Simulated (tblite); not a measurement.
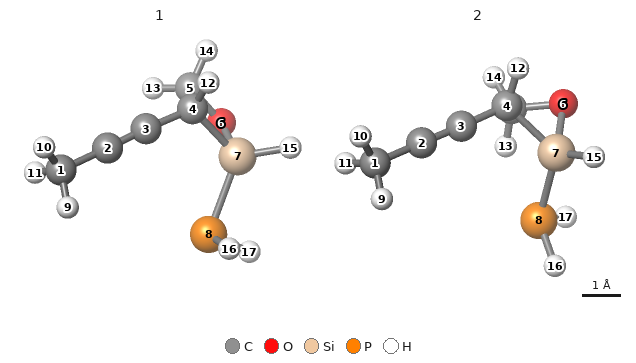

Two geometries of C5H9OPSi, drawn at one scale. One is the start of a relaxation, the other its converged end. Style: ball-and-stick. Shown at a tilt.

All numbers below come from GFN2-xTB geometry optimisation, gas phase in tblite. 

**Which of the two is the end point?**

Structure 1 is the relaxed one. The energy falls by 61.8 kcal/mol in 119 geometry steps. The largest move after the best rigid fit is that of H13, 1.81 Å. By element the largest moves are H 1.81 Å, O 1.12 Å, P 0.68 Å, C 0.57 Å, Si 0.56 Å. Some distances before and after: C4–O6 1.983 → 2.287 Å, C4–Si7 1.839 → 1.927 Å, P8–H16 1.462 → 1.385 Å, O6–Si7 1.727 → 1.655 Å. Bond angles that change, for instance: Si7–P8–H16 112.1° → 94.1°, H16–P8–H17 109.0° → 92.6°, C4–C5–O6 86.5° → 101.1°. Among other motions, torsion angles change about C5–O6 by about 55°, C4–C5 by about 55°, C4–Si7 by about 50°.

Timing: the GFN2-xTB geometry optimisation behind this (17 atoms in its input) took 1.8 s of wall time on one thread of Arm Neoverse N1, with a peak memory of 0.18 GiB. The host was shared with other jobs.
